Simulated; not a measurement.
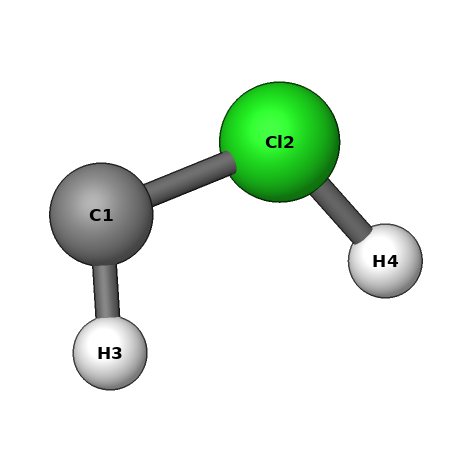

The questions are on Mulliken charges. Charge +1, singlet. Computed geometry: PBE0-D4/def2-TZVP optimisation. No frequency run is at hand to confirm it as a minimum. Level of theory: RKS PBE0-D4/def2-TZVP.

List the Mulliken charges.

```csv
atom,value (e)
C1,0.04
Cl2,0.40
H3,0.23
H4,0.32
```

Mulliken values depend strongly on the basis set and can even reverse the polarity of a bond.

Run time: the PBE0-D4/def2-TZVP run behind this (4 atoms in its input) took 3.8 s (wall time) on 2 threads of Arm Neoverse V2. The host was shared, so the time is rough. The program was a development build.
